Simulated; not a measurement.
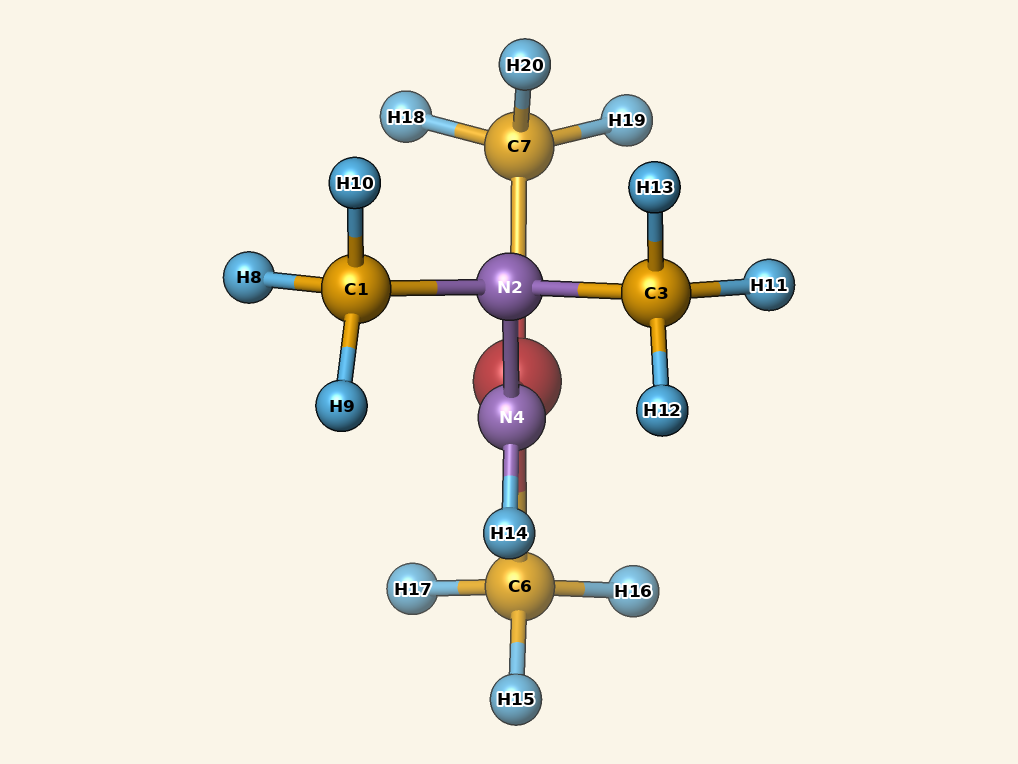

Ga5 lies behind N4. The molecule seen nearly along the N4–Ga5 bond, N4 in front. Distant atoms are faded towards the background colour. The computed structure is the end point of a PBE0-D4/def2-TZVP optimisation. No frequency run is at hand to confirm it as a minimum.

> What is the torsion angle N2–N4–Ga5–C6? The sign is positive where the front bond must turn clockwise to cover the back bond.

180°, antiperiplanar (anti).

The PBE0-D4/def2-TZVP relaxation behind this (20 atoms in its input) took 57 s (wall time) on one NVIDIA H100 GPU, with 2 threads (processor not recorded). The GPU was shared, and the program was a development build.
